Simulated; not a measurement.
# Cs2Sn: single-point calculation

Cs2Sn (3 atoms in the cell), computed with DFT PBE, scalar-relativistic, plane waves, PAW, no spin polarisation.

The structure was made by swapping elements on the sites of another compound; it need not be a known phase. It belongs to a series of runs on one base structure; here: Ti2Pd type (I4/mmm, No. 139).

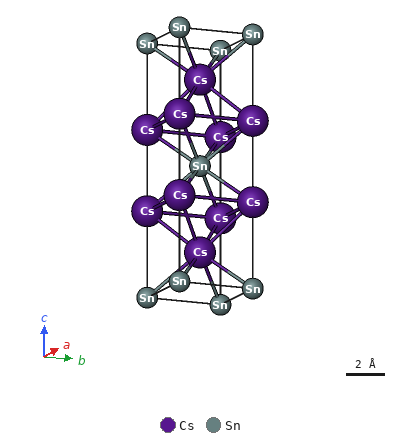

The structure as given in the input (ball-and-stick view of the cell 2 times as large as that of the calculation, set on its symmetry axes, seen at an oblique angle). Near neighbours in the crystal (not all of them lie inside the picture): Cs has 8 Cs at 3.93 to 4.28 Å and 4 Sn at 3.76 Å; Sn has 8 Cs at 3.76 Å.

### Input file
```yaml
crystal:
  lattice:
    - [-2.1409773453, 2.1409773453, 6.9661444107]
    - [2.1409773453, -2.1409773453, 6.9661444107]
    - [2.1409773453, 2.1409773453, -6.9661444107]
  atoms:
    - { symbol: Cs, position: [0.34, 0.34, 0.0] }
    - { symbol: Cs, position: [0.66, 0.66, 0.0] }
    - { symbol: Sn, position: [0.0, 0.0, 0.0] }
basis:
  ecutwfc: 420
kpoints:
  mp_grid: { grid: [6, 6, 6] }
hamiltonian:
  xc: pbe
scf:
  occupations: { method: gaussian, width: 0.1 }
  lower_state_search: "off"
output:
  forces: true
  stress: true
  eigenvalues: true
```

Launch command:
```bash
dft run input.yaml --threads 1 --pin off --max-ram 2560MiB --backend cpu --events-out ev --progress --plain --runs-dir out
```

### The program's output
```
basis.fft_grid_basis auto: the FFT boxes are laid along the combinations [[1, 0, 1], [0, 1, 1], [0, 0, 1]] of the cell's own vectors, 4.282, 4.282 and 7.596 Å long. The dense box has 30×30×54 points. Along the cell's own vectors, as sized, it would have 54×54×54, 3.24 times as many. Of the 16 symmetry operations that the crystal satisfies within crystal.symmetry.tolerance (time reversal apart; of a slab, those that keep its plane) the dense box along the cell's own vectors carries 16, and the one as laid loses 12 of those. basis.fft_grid_basis: typed keeps the cell's own vectors: state it where this run's energies or levels are differenced outside the engine with another run's, or held beside a run that keeps those vectors.
Engine: dft, aarch64-unknown-linux-gnu
Pseudopotentials: kind: paw
Pseudopotential: Cs, paw, valence charge 9, recommended cutoff 420 eV (normal), Cs.paw
Pseudopotential: Sn, paw, valence charge 14, recommended cutoff 420 eV (normal), Sn.paw
Functional definition: PBE
  parameter kappa = 0.804
  parameter beta = 0.06672455060314922
  exchange = pbe_x(kappa = kappa, mu = beta*pi^2/3)
  correlation = pbe_c(beta = beta)
Crystal: 3 atoms, lattice volume = 127.725 Å³
Basis set: ecut = 420 eV, 2495 PW (Γ), FFT grids on a1+a3, a2+a3, a3, exchange–correlation on 60×60×108 points (8 copies of the dense FFT grid, shifted against one another)
Bands: 20, of which v1, the nominal top of the filled ones, is band 16 counted from 1 (15 counted from 0)
Symmetry: 16 space group operations
Space group: I4/mmm (ITA 139), of the structure as read, at distance tolerance 5.0e-5 Å
k-points: 30 of 216
Non-local potential: Cs, projectors of the file, l = 0: 3, l = 1: 2, l = 2: 2, l = 3: 2
Non-local potential: Sn, projectors of the file, l = 0: 2, l = 1: 2, l = 2: 2, l = 3: 2
PAW form: soft (Blöchl's): semilocal exchange-correlation on the pseudo side does not see the compensation charge
PAW one-centre angular grid: Cs, 194 points (default); XC on 64 Gauss nodes
PAW one-centre angular grid: Sn, 590 points (default); XC on 64 Gauss nodes
Initial density: superposition of atomic densities (neutral atoms: chi_scale 0, normalization atom), corrected by the library's trained network
Initial wavefunctions: pseudopotential atomic-orbital guess
Functional: x = pbe(κ = 0.804, μ = 0.2195149727645171), c = pbe(β = 0.06672455060314922)
SCF iter   1: F=—  HF=-17365.383676 eV  |F-HF|=—  |Δ(HF+E_count)|=         —  Δρ=2.89e-3  dr2=2.26e-2  ethr=1.77e-3  ⟨swp⟩=8.5  Hψ=3284  notcnv=0
preconditioner: auto → Resta (q_TF=auto, 2.166 Å⁻¹)  ε∞=3.3  [insulator: Δε(μ)=0.163 eV  Ē_g=9.266 eV  σ=0.100 eV  W_gap=0.50  n_scr=24 (ndim 8)  ℏωp=13.9 eV  f_vac=0.000  D(μ)=1.02/eV (n_scr^D=2)  ε∞_Penn≈3.3]
SCF iter   2: F=—  HF=-17365.378446 eV  |F-HF|=—  |Δ(HF+E_count)|=   5.23e-3  Δρ=1.56e-3  dr2=6.88e-3  ethr=7.06e-5  ⟨swp⟩=2.1  Hψ=1022  notcnv=0
SCF iter   3: F=—  HF=-17365.376573 eV  |F-HF|=—  |Δ(HF+E_count)|=   1.87e-3  Δρ=2.61e-4  dr2=2.51e-4  ethr=2.15e-5  ⟨swp⟩=2.5  Hψ=943  notcnv=0
SCF iter   4: F=—  HF=-17365.376534 eV  |F-HF|=—  |Δ(HF+E_count)|=   3.87e-5  Δρ=1.08e-4  dr2=1.84e-5  ethr=7.84e-7  ⟨swp⟩=2.4  Hψ=1031  notcnv=0
SCF iter   5: F=—  HF=-17365.376541 eV  |F-HF|=—  |Δ(HF+E_count)|=   6.65e-6  Δρ=2.60e-5  dr2=1.01e-6  ethr=5.76e-8  ⟨swp⟩=2.3  Hψ=942  notcnv=0
SCF iter   6: F=—  HF=-17365.376541 eV  |F-HF|=—  |Δ(HF+E_count)|=   3.94e-7  Δρ=9.35e-6  dr2=1.79e-7  ethr=3.13e-10  ⟨swp⟩=8.7  Hψ=3430  notcnv=0
SCF iter   7: F=-17365.376541 eV  HF=-17365.376541 eV  |F-HF|=1.51e-9  |Δ(HF+E_count)|=   3.07e-8  Δρ=2.01e-6  dr2=6.90e-9  ethr=3.13e-10  ⟨swp⟩=5.0  Hψ=2156  notcnv=0
SCF 1 converged in 7 iterations: F = -17365.376541 eV  dr2 = 6.90e-9
  greatest PAW one-centre occupation: 0.991 electrons in one spin orbital (limit 2), on the Sn atom at site 2 (counted from 0), in its partial waves of l = 2
SCF converged after 7 iterations
Free energy (F): -17365.376541 eV
Harris-Foulkes:  -17365.376541 eV  (|F-HF|=1.51e-9)
Internal energy: -17365.371168 eV  (E = F + TS)
E sigma→0 (E₀):  -17365.373855 eV
Entropy (-TS):   -0.005373 eV (-1.791 meV/atom)
Fermi energy:    7.545238 eV
--- Per-component energies (eV) ---
  E_band       = -194.301982
  E_kinetic    = 473.653714
  E_local      = -1654.041565  (includes V_loc(G=0)·N_el)
  E_nonlocal   = 28.199601
  E_hartree    = 852.134249
  E_xc         = -731.956204
  E_vxc        = -350.127916  (∫ρ·V_xc dr)
  E_paw        = -14269.441249  (= ΣΔE_a)
  E_vpaw       = -396.255888  (= ΣTr[D̂ρ^β])
  E_aug_tail   = -0.000003  (compensation charges beyond the density's cutoff)
  E_ewald      = -2063.919711
  E_smearing   = -0.005373  (= −TS)
  E_closure    = -0.000000  (closes the sum)
  Σ components = -17365.376541   (vs F -17365.376541, Δ=0.00e0)
--- Forces (eV/Å), atoms counted from 1 ---
  atom   1  Cs     0.00000000     0.00000000     0.07691035
  atom   2  Cs    -0.00000000     0.00000000    -0.07691035
  atom   3  Sn    -0.00000000     0.00000000     0.00000000
  max |Σ_I F_I| component: 1.39e-17 eV/Å
--- Stress (GPa, compression-positive) ---
        2.349898       0.000000      -0.000000
        0.000000       2.349898       0.000000
       -0.000000       0.000000       2.431836
  P = ⅓ Tr σ = 2.3772 GPa (23.772 kbar)
--- Band table (eV; the first three rows and the last of 30) ---
  k-point 0: bands = ["-15.6341", "-15.3718", "-13.4320", "-13.4288", "-13.2996", "-13.2996", "-13.2473", "-3.0551", "-2.3489", "-2.3489", "-1.9712", "-1.8642", "-1.8642", "0.8384", "6.4598", "8.5551", "8.5577", "8.9341", "8.9341", "9.9057"]
  k-point 1: bands = ["-15.5797", "-15.3787", "-13.4338", "-13.4239", "-13.3005", "-13.2991", "-13.2454", "-2.9527", "-2.5454", "-2.5402", "-2.2286", "-1.9817", "-1.8101", "1.1947", "6.8748", "7.6757", "7.8301", "9.2159", "9.4328", "10.8190"]
  k-point 2: bands = ["-15.4698", "-15.3923", "-13.4364", "-13.4141", "-13.3025", "-13.3011", "-13.2416", "-3.0000", "-2.8862", "-2.5355", "-2.4283", "-2.2070", "-1.8873", "1.4999", "6.8919", "7.0562", "7.1515", "9.1046", "9.8787", "10.1151"]
  k-point 29: bands = ["-15.6189", "-15.3885", "-13.4320", "-13.4288", "-13.2996", "-13.2996", "-13.2472", "-2.7220", "-2.4545", "-2.3809", "-2.3809", "-1.8255", "-1.8255", "1.1964", "5.8807", "8.1660", "8.3472", "8.8274", "8.8274", "10.6700"]
```

### Results in brief

- outcome: converged
- space group (tolerance 0.01 Å): I4/mmm (139)
- electrons treated: 32
- free energy: −17365.3765 eV
- Fermi energy: 7.545 eV
- gap on the k-point mesh: none (metallic)
- pressure: 2.38 GPa
- largest force (length of the vector): 0.077 eV/Å
- hardware: 1 thread of Arm Neoverse V2, 24 GiB of memory available, shared host
- wall time: 5 s
- peak memory: 0.38 GiB
